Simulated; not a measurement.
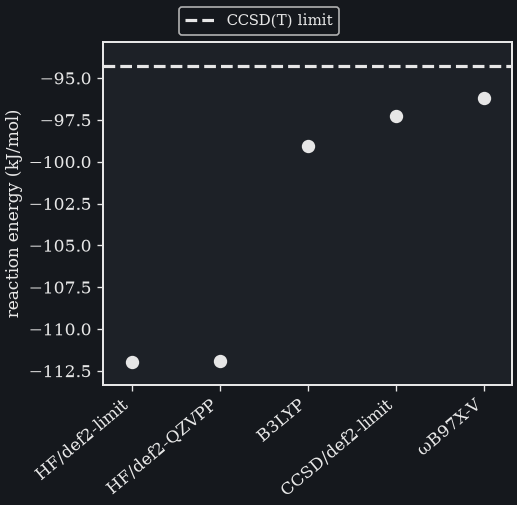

Electronic reaction energy of C₂H₇NSn (C[CH2][Sn][NH2]) [singlet] + HCl (Cl) → C₂H₅ClSn (C[CH2][Sn][Cl]) [singlet] + NH₃ (N) (SMILES in brackets) at several levels (functionals in def2-TZVPP unless a basis is named), isolated molecules at PBE0-D4 triple-zeta geometries, minima by their frequencies, no zero-point or thermal terms. The line is frozen-core CCSD(T) at the basis limit (MP2 extrapolated from triple and quadruple zeta, plus CCSD(T) less MP2 in a smaller set). No dispersion term is added to B3LYP. Core potentials past Kr. The limit lies 6.5 kJ/mol from CCSD(T)/def2-TZVPP, so the line itself is uncertain by a part of that.

Q: Which level comes closest to the line (CCSD(T) limit), and which misses most?

A: Closest ωB97X-V (−96.2 kJ/mol), against −94.3 kJ/mol; farthest HF/def2-limit (−112.0 kJ/mol).

Q: Give the values.

A:
```csv
level,kJ/mol,less CCSD(T) limit
HF/def2-limit,−112.0,−17.7
HF/def2-QZVPP,−111.9,−17.6
B3LYP,−99.1,−4.8
CCSD/def2-limit,−97.2,−3.0
ωB97X-V,−96.2,−1.9
CCSD(T) limit,−94.3,0.0
```

Note: outer-core shells are correlated without core-valence functions, which makes the correlated values less sure; spin-orbit coupling is left out, and with Sn it can shift these values; one conformer of each flexible molecule.
